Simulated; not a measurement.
# Magnetoresistance across the layers: Rh(100) / 2 Fe(100) / 4 Rh(100) / 2 Fe(100) / Rh(100), part 3 of 3

How do magnetoresistance and coupling change with the spacer in Rh(100) / 2 Fe(100) / 4 Rh(100) / 2 Fe(100) / Rh(100)?

unnamed code; plane-wave DFT, PBE, PAW files, collinear spin; ballistic transport by layer matching (Landauer), zero bias; PAW set soft_1.

So far, magnetoresistance (%): step 4 (magnetoresistance, 4-layer spacer) 60.3; step 8 (18 atoms, spacer layers 5) 49.5.

In doubt: warnings of the run leave room for a lower electronic state (step 2), so energies may not be the lowest and differences between runs may mislead.

**10. Parallel, 6-layer spacer, spacer layers 6**

The spacer grows to 6 layers, parallel moments first.

This step: plane-wave DFT, PBE, PAW files, collinear spin; ballistic transport by layer matching (Landauer), zero bias; PAW set soft_1.

System of this step: Rh(100) / 2 Fe(100) / 6 Rh(100) / 2 Fe(100) / Rh(100). The cell holds 18 atoms: 14 Rh and 4 Fe. Its edges and angles: a = 2.689 Å, b = 2.689 Å, c = 33.136 Å, α = 90.0°, β = 90.0°, γ = 90.0°. It derives from Rh and Fe. Regions: lead, 8 atoms (8 Rh); films, 10 atoms (4 Fe and 6 Rh). The structure is stacked along c, and the current runs across the ab planes.

input.yaml reads:

```yaml
crystal:
  lattice:
    - [2.6891977995, 0.0, 0.0]
    - [0.0, 2.6891977995, 0.0]
    - [0.0, 0.0, 33.1355887881]
  atoms:
    - { symbol: Rh, position: [0.0, 0.0, 0.0286934693] }
    - { symbol: Rh, position: [0.5, 0.5, 0.0860804079] }
    - { symbol: Rh, position: [0.0, 0.0, 0.1434673466] }
    - { symbol: Rh, position: [0.5, 0.5, 0.2008542852] }
    - { symbol: Fe, position: [0.0, 0.0, 0.2541206119], spin: 3.0 }
    - { symbol: Fe, position: [0.5, 0.5, 0.3032663267], spin: 3.0 }
    - { symbol: Rh, position: [0.0, 0.0, 0.3565326534] }
    - { symbol: Rh, position: [0.5, 0.5, 0.4139195921] }
    - { symbol: Rh, position: [0.0, 0.0, 0.4713065307] }
    - { symbol: Rh, position: [0.5, 0.5, 0.5286934693] }
    - { symbol: Rh, position: [0.0, 0.0, 0.5860804079] }
    - { symbol: Rh, position: [0.5, 0.5, 0.6434673466] }
    - { symbol: Fe, position: [0.0, 0.0, 0.6967336733], spin: 3.0 }
    - { symbol: Fe, position: [0.5, 0.5, 0.7458793881], spin: 3.0 }
    - { symbol: Rh, position: [0.0, 0.0, 0.7991457148] }
    - { symbol: Rh, position: [0.5, 0.5, 0.8565326534] }
    - { symbol: Rh, position: [0.0, 0.0, 0.9139195921] }
    - { symbol: Rh, position: [0.5, 0.5, 0.9713065307] }
magnetization:
  spin_polarized: true
kpoints:
  mp_grid: { grid: [15, 15, 1] }
hamiltonian:
  xc: pbe
  pseudopotentials: { kind: paw, paw: { folder: soft_1 } }
scf:
  occupations: { method: fermi_dirac, width: 0.05 }
output:
  transmission:
    leads: [[0, 1]]
    kmesh: [24, 24]
    e_range: [-0.27, 0.27]
    de: 0.036
  write_potential: true
  write_density: true
  volumetric_format: npy
```

Launch:

```bash
dft run input.yaml --threads 8 --pin off --max-ram 15360MiB --backend cpu --events-out ev --progress --plain --runs-dir out
```

Numbers of over 12 decimals in the logs are rounded to 6 here.

The program printed:

```text
[...]
Crystal: 18 atoms, lattice volume = 239.629 Å³
Basis set: ecut = 420 eV, 4779 PW (Γ)
Bands: 189, of which v1, the nominal top of the filled ones, is band 151 counted from 1 (150 counted from 0)
Symmetry: 16 space group operations
[...]
k-points: 36 of 225
[...]
Starting moments: Σ|m| = 12 μB on 4 of 18 sites
[...]
points     : 91, standing for a mesh of 24 x 24
[...]
filled         : 8.6 meV over the level at which it is neutral
    channels       : 2.152778e0 up, 2.166667e0 down
[...]
slowest decay  : 0.0141 /Å at (0.4167, 0.2917)
  junction   : crystal 0 to crystal 0, 0.70 to 31.93 Å
    transmission   : 7.402472e-1 up, 3.849309e-1 down
[...]
resistance     : 1.1105e-3 Ω µm² beyond half of each lead's own
[key lines of the parts left out:]
SCF converged after 24 iterations
Magnetization: 10.5637 μB (156.2818 up, 145.7182 down)
Free energy (F): -107562.863666 eV
Fermi energy:    21.525362 eV
```

Run time: 3.4 min. Hardware: 8 threads of Intel Xeon at 2.70GHz, shared host; peak memory 3.4 GiB; 20 min of CPU time.

This step gave:

* free energy: -107562.8637 eV
* energy at zero smearing: -107562.7688 eV
* Fermi energy: 21.53 eV
* magnetization: 10.56 μB
* absolute magnetization: 12.32 μB
* step of the lead's potential: 10.7 meV
* estimated errors of the lead's conductance: 0, 6.3, 0.1 % (band edges, k-mesh, distance from neutral)
* lead conductance per cell: 2.167 G₀
* conductance of the junction: 6.29e14 S/m²
* junction conductance per cell: 0.5870 G₀
* estimated errors of the junction's conductance: 0.1, 0.8, 8, 2761, 0.1 % (energy step, band edges, k-mesh, leads' steps, distance from neutral)
* area resistance that the stack adds (contact term taken off, spin by spin): 1.111 fΩ m²

Per spin. Table of transmission, zone mean by energy, zero at the Fermi level:

| energy (eV) | T up | T down |
| --- | --- | --- |
| -0.270 | 0.887 | 0.469 |
| -0.234 | 0.845 | 0.454 |
| -0.198 | 0.828 | 0.442 |
| -0.162 | 0.788 | 0.436 |
| -0.126 | 0.792 | 0.419 |
| -0.090 | 0.754 | 0.424 |
| -0.054 | 0.783 | 0.455 |
| -0.018 | 0.774 | 0.395 |
| 0.018 | 0.740 | 0.385 |
| 0.054 | 0.723 | 0.439 |
| 0.090 | 0.777 | 0.428 |
| 0.126 | 0.777 | 0.471 |
| 0.162 | 0.763 | 0.464 |
| 0.198 | 0.859 | 0.534 |
| 0.234 | 0.838 | 0.562 |
| 0.270 | 0.768 | 0.607 |

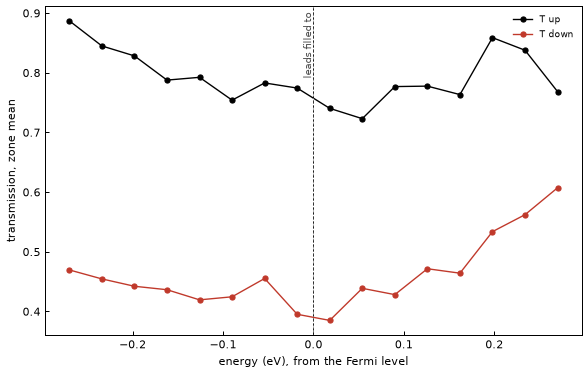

Transmission, zone mean, plotted against energy.

The conductance of the junction is 6.3e14 S/m², 35 % over the 4.7e14 S/m² of the last finished run. The estimate from the leads' steps, 2761 %, is larger still.

**11. Antiparallel, 6-layer spacer, spacer layers 6, alignment antiparallel**

The second film's moments are reversed.

Edit input.yaml of step 10 so:

```diff
@@ -18,4 +18,4 @@
     - { symbol: Rh, position: [0.5, 0.5, 0.6434673466] }
-    - { symbol: Fe, position: [0.0, 0.0, 0.6967336733], spin: 3.0 }
-    - { symbol: Fe, position: [0.5, 0.5, 0.7458793881], spin: 3.0 }
+    - { symbol: Fe, position: [0.0, 0.0, 0.6967336733], spin: -3.0 }
+    - { symbol: Fe, position: [0.5, 0.5, 0.7458793881], spin: -3.0 }
     - { symbol: Rh, position: [0.0, 0.0, 0.7991457148] }
```

The program printed:

```text
[...]
Crystal: 18 atoms, lattice volume = 239.629 Å³
Basis set: ecut = 420 eV, 4779 PW (Γ)
Bands: 189, of which v1, the nominal top of the filled ones, is band 151 counted from 1 (150 counted from 0)
Symmetry: 8 space group operations
[...]
k-points: 36 of 225
[...]
Starting moments: Σ|m| = 12 μB on 4 of 18 sites
[...]
points     : 91, standing for a mesh of 24 x 24
[...]
filled         : 5.6 meV over the level at which it is neutral
    channels       : 2.166667e0 up, 2.152778e0 down
[...]
slowest decay  : 0.0154 /Å at (0.4167, 0.2917)
  junction   : crystal 0 to crystal 0, 0.70 to 31.93 Å
    transmission   : 4.244143e-1 up, 4.246535e-1 down
[...]
resistance     : 1.7386e-3 Ω µm² beyond half of each lead's own
[key lines of the parts left out:]
SCF converged after 24 iterations
Magnetization: -0.0000 μB (151.0000 up, 151.0000 down)
Free energy (F): -107562.859078 eV
Fermi energy:    21.521860 eV
```

It took 4.8 min on 8 threads; peak memory 3.5 GiB.

This step gave:

| Property | Result |
| --- | --- |
| free energy | -107562.8591 eV |
| energy at zero smearing | -107562.7643 eV |
| Fermi energy | 21.52 eV |
| absolute magnetization | 12.38 μB |
| step of the lead's potential | 11.5 meV |
| conductance of the junction | 4.61e14 S/m² |
| junction conductance per cell | 0.4303 G₀ |
| estimated errors of the junction's conductance | 1.6, 0.9, 13.5, 15.8, 0 % (energy step, band edges, k-mesh, leads' steps, distance from neutral) |
| area resistance that the stack adds (contact term taken off, spin by spin) | 1.739 fΩ m² |

Per spin. The transmission, zone mean by energy, zero at the Fermi level:

| energy (eV) | T up | T down |
| --- | --- | --- |
| -0.270 | 0.498 | 0.500 |
| -0.234 | 0.519 | 0.519 |
| -0.198 | 0.500 | 0.499 |
| -0.162 | 0.457 | 0.463 |
| -0.126 | 0.468 | 0.468 |
| -0.090 | 0.441 | 0.440 |
| -0.054 | 0.435 | 0.435 |
| -0.018 | 0.417 | 0.416 |
| 0.018 | 0.424 | 0.425 |
| 0.054 | 0.430 | 0.431 |
| 0.090 | 0.468 | 0.464 |
| 0.126 | 0.472 | 0.469 |
| 0.162 | 0.492 | 0.498 |
| 0.198 | 0.458 | 0.455 |
| 0.234 | 0.456 | 0.457 |
| 0.270 | 0.452 | 0.453 |

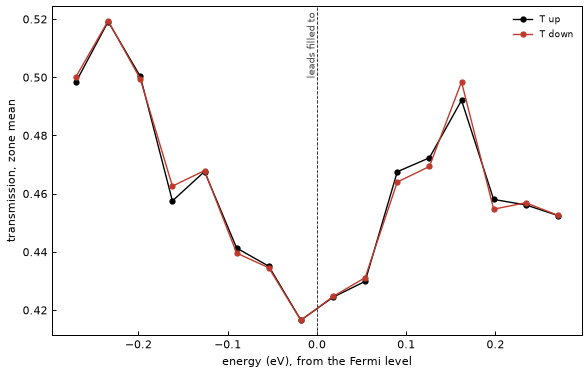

Transmission, zone mean against energy.

The conductance of the junction is 4.6e14 S/m², 27 % under the 6.3e14 S/m² of the last finished run.

**12. All levels side by side**

Times are for 8 threads of Intel Xeon at 2.70GHz, shared host. Results by setting:

| no. | spacer layers | alignment | conductance of the junction (S/m²) | magnetization (μB) | time | memory (GiB) |
| --- | --- | --- | --- | --- | --- | --- |
| 1 | 4 | parallel | 6.79e14 | 10.84 | 3.3 min | 2.7 |
| 2 | 4 | antiparallel | 4.24e14 | 4.67e-8 | 3.7 min | 2.9 |
| 3 | 5 | parallel | 6.98e14 | 10.54 | 4 min | 3.4 |
| 4 | 5 | antiparallel | 4.67e14 | -1.30e-6 | 4.4 min | 3.5 |
| 5 | 6 | parallel | 6.29e14 | 10.56 | 3.4 min | 3.4 |
| 6 | 6 | antiparallel | 4.61e14 | -5.41e-7 | 4.8 min | 3.5 |

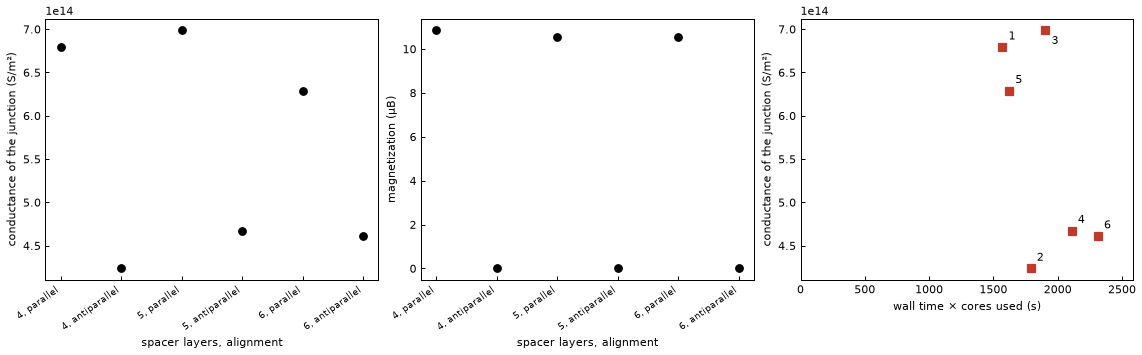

The series as plots; the last panel sets the first result against cost, with the runs numbered as in the table.

**13. Magnetoresistance, 6-layer spacer**

This step: plane-wave DFT, PBE, PAW files, collinear spin; ballistic transport by layer matching (Landauer), zero bias; (parallel - antiparallel) / antiparallel conductance; PAW set soft_1.

Numbers from this step:

* parallel: 6.29e14
* antiparallel: 4.61e14
* magnetoresistance: 36.42 %

Parallel films pass 0.629 and antiparallel ones 0.461×10¹⁵ S/m², a magnetoresistance of 36 %: one spin passes both films easily only when they are parallel.

**14. Coupling energy, 6-layer spacer**

This step: plane-wave DFT, PBE, PAW files, collinear spin; ballistic transport by layer matching (Landauer), zero bias; (E parallel - E antiparallel) / 2A, printed in mJ/m^2; PAW set soft_1.

This step gave:

```
E parallel less E antiparallel : -0.004533 eV
coupling of the two films      : -5.021 mJ/m²
```

The parallel state lies lower, by 4.5 meV per cell.

**15. Magnetoresistance against the spacer**

This step: plane-wave DFT, PBE, PAW files, collinear spin; ballistic transport by layer matching (Landauer), zero bias; against the spacer's thickness; PAW set soft_1.

The magnetoresistance by spacer:

| spacer (layers) | magnetoresistance (%) |
| --- | --- |
| 4.000 | 60.3 |
| 5.000 | 49.5 |
| 6.000 | 36.4 |

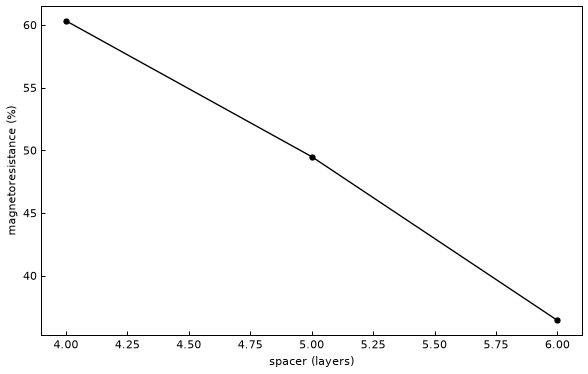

Magnetoresistance against spacer.

**16. Coupling against the spacer**

Table of coupling of the two films by spacer:

| spacer (layers) | coupling of the two films (mJ/m²) |
| --- | --- |
| 4.000 | 39.5 |
| 5.000 | 4.27 |
| 6.000 | -5.02 |

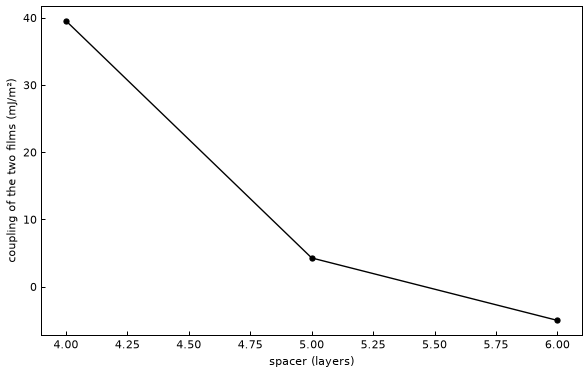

Coupling of the two films against spacer.

**17. Outcome**

```yaml
magnetoresistance_4_spacer_layers: 60.3 %
magnetoresistance_5_spacer_layers: 49.5 %
magnetoresistance_6_spacer_layers: 36.4 %
e_parallel_less_e_antiparallel_4_spacer_layers: 35.7 meV
e_parallel_less_e_antiparallel_5_spacer_layers: 3.85 meV
e_parallel_less_e_antiparallel_6_spacer_layers: -4.53 meV
```

The ballistic magnetoresistance lies between 36 and 60 % over these spacers. The energy difference changes sign 1 time along the series. Oscillations are known from such multilayers, but so few spacers, one k-point along the stack and the coupling across the lead don't show one. The cell repeats, so the films also couple across the lead, and with one k-point along the stack and this mesh differences under about 1 meV aren't converged. Interfaces are ideal and not relaxed. One magnetic start was tried for each arrangement, and the two spins conduct in parallel without mixing. The program's error estimates for the conductances, leads' steps apart, run from 6 to 14 %. The program's estimate of the error from the leads' steps alone runs to 2761 %, although the steps are small; only longer leads would test it. Fe(100) is compressed by 6.2 % in plane to fit Rh(100), at its own atomic volume.

[Logs are printed without paths, hosts, clocks, repeated set-up lines and the standing remarks that a program may print on its own settings, such as how far it seeks lower states.]

[Hosts, paths, dates, database ids (printed as entryN), source tags and the programs' standing remarks are cut or masked in the printed files.]
